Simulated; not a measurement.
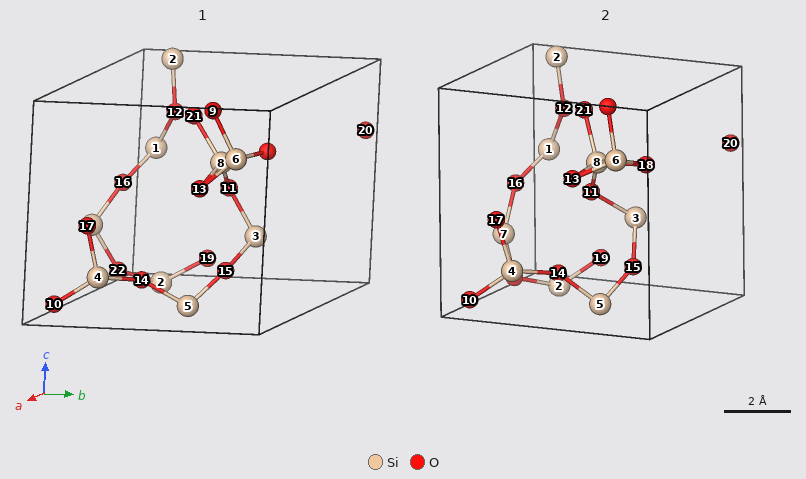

Two geometries of an amorphous cell of composition Si₄O₇ (coarse preliminary run), drawn at one scale. One is the start of a relaxation, the other its converged end. A ball-and-stick model of the cell of the calculation (origin shifted), seen slightly off an axis.

Theory: DFT PBE, scalar-relativistic, plane waves, PAW. (plane-wave cutoff 420 eV; k-point mesh 2 × 2 × 2; occupations gaussian; smearing width 0.1 eV; mesh shifted by (0.5, 0.5, 0.5); no spin polarisation; cell and atoms relaxed; force threshold 0.04 eV/Å; at most 70 steps)

**Which of the two is the end point?**

Structure 1 is the relaxed one. Case: the quenched liquid. The energy falls by 1.948 eV per cell of the calculation in 32 accepted moves (44 points after the start). The largest force component goes from 2.1 to 0.019 eV/Å. Pressure: −1.07 GPa at the start and 0.12 GPa at the end. The line search rejected the trial steps at points 8, 11, 13, 15, 22, 28, 34, 42 of the run, counted from 0. At 4 points the geometry stayed and the basis and grid were re-selected for the new cell (energy shift of 0.113 eV per cell of the calculation at most each time). The atom that moves furthest relative to the cell is O11 (0.87 Å along [−1 1 0]). Largest moves by element: O 0.87 Å, Si 0.77 Å. The volume changes by +10.7 %, with a 7.085 → 7.311 Å (+3.2 %), b 6.974 → 7.727 Å (+10.8 %), c 7.133 → 6.966 Å (−2.3 %), α 90.6° → 84.8°, β 88.4° → 92.3°, γ 88.9° → 95.6°. Some distances before and after: Si3–Si7 3.266 → 2.533 Å, Si7–O16 1.768 → 1.663 Å, Si3–O15 1.736 → 1.647 Å, Si7–O22 1.746 → 1.675 Å. New near contacts form: Si3–Si7 (3.27 → 2.53 Å). Among the angles between lasting bonds that change: Si1–O16–Si7 152.1° → 168.3°, O9–Si5–O15 126.8° → 111.2°, Si3–O15–Si5 145.1° → 159.9°. Cost: 7.3 min on 2 threads of Arm Neoverse V2, on a shared host, peak memory 0.62 GiB.

Limits of the set-up: the periodic images lie only 7.0 Å apart, so the values are limited by the cell's size.
